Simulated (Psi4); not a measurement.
**PBE/def2-SVPD run of C2H2S (ethynethiol)**

Aim: the vertical ionisation energy of C2H2S (ethynethiol) at PBE/def2-SVPD, from 2 runs. 

The results are computed with Psi4 1.11.

### 1 The molecule

C2H2S: 5 atoms, total charge 0, spin state singlet. SMILES: `C#CS`. Geometry: relaxed at PBE0-D4/def2-TZVP.

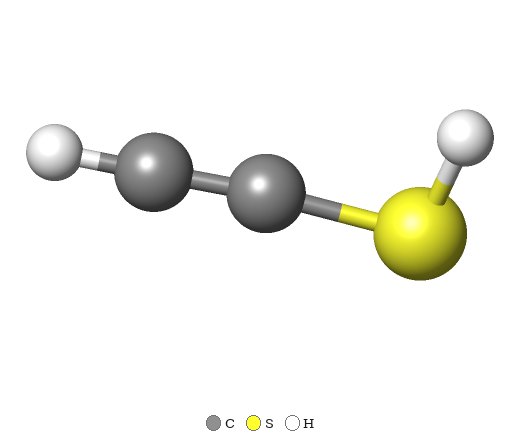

Viewed from a chosen angle; carbon grey, sulfur yellow, hydrogen white.

### 2 The energy at PBE/def2-SVPD

The input, job.py:

```python
import psi4

psi4.set_memory(1600000000)
psi4.set_num_threads(1)
psi4.core.set_output_file('run.log', False)

molecule = psi4.geometry("""
C     -1.196800    -0.342000     0.001900
C      0.000700    -0.223700     0.026100
S      1.678900    -0.197600     0.083400
H     -2.256800    -0.433400    -0.021800
H      1.823900     1.123100    -0.131000
units angstrom
symmetry c1
no_reorient
no_com
""")

psi4.set_options({
    'puream': True,
    'e_convergence': 1e-09,
    'd_convergence': 1e-08,
    'scf_type': 'pk',
    'dft_radial_points': 99,
    'dft_spherical_points': 590,
})

E = psi4.energy("pbe/def2-SVPD", molecule=molecule)
print(f'pbe/def2-SVPD energy: {E:.10f} Eh')
for k, v in sorted(psi4.core.scalar_variables().items()):
    print(f'{k:45s} {v:18.10f}')
```

On the command line:

```sh
python job.py
```

run.log, shortened:

```text
[...]
  Running in c1 symmetry.
[...]
  Nuclear repulsion =   78.999381575899974
[...]
  Multiplicity = 1
[...]
  Nalpha       = 15
  Nbeta        = 15
[...]
    Number of basis functions: 83
[...]
   @RKS iter   1:  -474.77240981269671    2.86430e-02   8.42999e-03 ADIIS/DIIS
[...]
   @RKS iter  12:  -475.07462264429307   -2.72848e-12   8.27528e-09 DIIS
[...]
    Orbital Energies [Eh]
    ---------------------
    Doubly Occupied:
       1A    -88.083254     2A     -9.926987     3A     -9.906116
       4A     -7.722001     5A     -5.750931     6A     -5.746403
       7A     -5.739009     8A     -0.748566     9A     -0.655290
      10A     -0.491609    11A     -0.445284    12A     -0.367177
      13A     -0.312445    14A     -0.261623    15A     -0.215625
[...]
  @RKS Final Energy:  -475.07462264429307
   => Energetics <=
    Nuclear Repulsion Energy =             78.9993815758999745
    One-Electron Energy =                -809.2042256863330749
    Two-Electron Energy =                 292.0232336852029107
    DFT Exchange-Correlation Energy =     -36.8930122190629035
    Empirical Dispersion Energy =           0.0000000000000000
    VV10 Nonlocal Energy =                  0.0000000000000000
    Total Energy =                       -475.0746226442930720
[...]
 Multipole Moments:
 ------------------------------------------------------------------------------------
     Multipole            Electronic (a.u.)      Nuclear  (a.u.)        Total (a.u.)
 ------------------------------------------------------------------------------------
 L = 1.  Multiply by 2.5417464519 to convert [e a0] to [Debye]
 Dipole X            :        -36.4096236           36.3827081           -0.0269155
 Dipole Y            :         11.3944576          -11.0853224            0.3091352
 Dipole Z            :         -2.6027790            2.5503744           -0.0524046
 Magnitude           :                                                    0.3146987
[...]
```

Standard output:

```text
pbe/def2-SVPD energy: -475.0746226443 Eh
CURRENT ENERGY                                   -475.0746226443
CURRENT REFERENCE ENERGY                         -475.0746226443
DD SOLVATION ENERGY                                 0.0000000000
DFT FUNCTIONAL TOTAL ENERGY                      -475.0746226443
DFT TOTAL ENERGY                                 -475.0746226443
DFT VV10 ENERGY                                     0.0000000000
DFT XC ENERGY                                     -36.8930122191
GRID ELECTRONS ALPHA                               14.9999998273
GRID ELECTRONS BETA                                14.9999998273
GRID ELECTRONS TOTAL                               29.9999996547
NUCLEAR REPULSION ENERGY                           78.9993815759
ONE-ELECTRON ENERGY                              -809.2042256863
PCM POLARIZATION ENERGY                             0.0000000000
PE ENERGY                                           0.0000000000
SCF ITERATION ENERGY                             -475.0746226443
SCF ITERATIONS                                     12.0000000000
SCF TOTAL ENERGY                                 -475.0746226443
TWO-ELECTRON ENERGY                               292.0232336852
XC GRID RADIAL POINTS                              99.0000000000
XC GRID SPHERICAL POINTS                          590.0000000000
XC GRID TOTAL POINTS                           282698.0000000000
```

Wall time 9.6 s (1 thread of Intel Xeon 6975P-C (Granite Rapids), shared host); peak memory 0.92 GiB.

### 3 The doublet cation: energy and forces at UPBE/def2-SVPD

The input, c2h2s.in:

```
memory 1600 MB

molecule molecule1 {
  1 2
  C     -1.196800    -0.342000     0.001900
  C      0.000700    -0.223700     0.026100
  S      1.678900    -0.197600     0.083400
  H     -2.256800    -0.433400    -0.021800
  H      1.823900     1.123100    -0.131000
  units angstrom
  symmetry c1
  no_reorient
  no_com
}

set reference uks
set puream true
set e_convergence 1e-09
set d_convergence 1e-08
set scf_type pk
set dft_radial_points 99
set dft_spherical_points 590
set maxiter 100

e, wfn = gradient("pbe/def2-SVPD", return_wfn=True)
oeprop(wfn, "LOWDIN_CHARGES", "WIBERG_LOWDIN_INDICES", "MAYER_INDICES")
```

On the command line:

```sh
psi4 -n 1 c2h2s.in c2h2s.out
```

c2h2s.out, shortened:

```text
[...]
  Running in c1 symmetry.
[...]
  Nuclear repulsion =   78.999381575899974
[...]
  Multiplicity = 2
[...]
  Nalpha       = 15
  Nbeta        = 14
[...]
    Number of basis functions: 83
[...]
   @UKS iter   1:  -474.44810471097816    3.52948e-01   7.95982e-03 ADIIS/DIIS
[...]
   @UKS iter  15:  -474.73516699178811   -1.64846e-12   9.91171e-09 DIIS
[...]
   @S^2 Observed:                7.557127938E-01
[...]
  @UKS Final Energy:  -474.73516699178811
   => Energetics <=
    Nuclear Repulsion Energy =             78.9993815758999745
    One-Electron Energy =                -800.8112054786811314
    Two-Electron Energy =                 283.6632845730368899
    DFT Exchange-Correlation Energy =     -36.5866276620438668
    Empirical Dispersion Energy =           0.0000000000000000
    VV10 Nonlocal Energy =                  0.0000000000000000
    Total Energy =                       -474.7351669917881054
[...]
 Multipole Moments:
 ------------------------------------------------------------------------------------
     Multipole            Electronic (a.u.)      Nuclear  (a.u.)        Total (a.u.)
 ------------------------------------------------------------------------------------
 L = 1.  Multiply by 2.5417464519 to convert [e a0] to [Debye]
 Dipole X            :        -35.5254190           36.3827081            0.8572891
 Dipole Y            :         11.0772504          -11.0853224           -0.0080720
 Dipole Z            :         -2.5385201            2.5503744            0.0118543
 Magnitude           :                                                    0.8574091
[...]
  -Total Gradient:
     Atom            X                  Y                   Z
    ------   -----------------  -----------------  -----------------
       1        0.061739319520     0.006219747955     0.001231484852
       2       -0.098903934648    -0.009002471566    -0.002133048975
       3        0.019851948777     0.018209404498    -0.002299045833
       4        0.018874040274     0.001919015886     0.000371947830
       5       -0.001561114671    -0.017345589127     0.002828653484
[...]
```

It took 18 s on 1 thread of Intel Xeon 6975P-C (Granite Rapids), shared host; peak memory 0.92 GiB.

### 4 Results

Level: PBE/def2-SVPD.

| quantity | value |
| --- | --- |
| singlet C2H2S: total energy | -475.07462 Eh |
| singlet C2H2S: dipole moment | 0.80 D |
| singlet C2H2S: HOMO energy | -5.87 eV |
| singlet C2H2S: LUMO energy | -1.28 eV |
| singlet C2H2S: HOMO–LUMO gap | 4.59 eV |
| doublet cation: total energy | -474.73517 Eh |
| doublet cation: HOMO energy (highest over α and β) | -13.79 eV |
| doublet cation: LUMO energy (lowest over α and β) | -12.63 eV |
| doublet cation: ⟨S²⟩ | 0.756 |
| doublet cation: largest force on an atom | 5.108 eV/Å |
| vertical ionisation energy (to the doublet cation) | 9.237 eV |

**Reading.** Removing an electron at fixed nuclei costs 9.24 eV (891 kJ/mol). The negative HOMO energy of the first species, 5.87 eV, lies 3.37 eV below that difference.
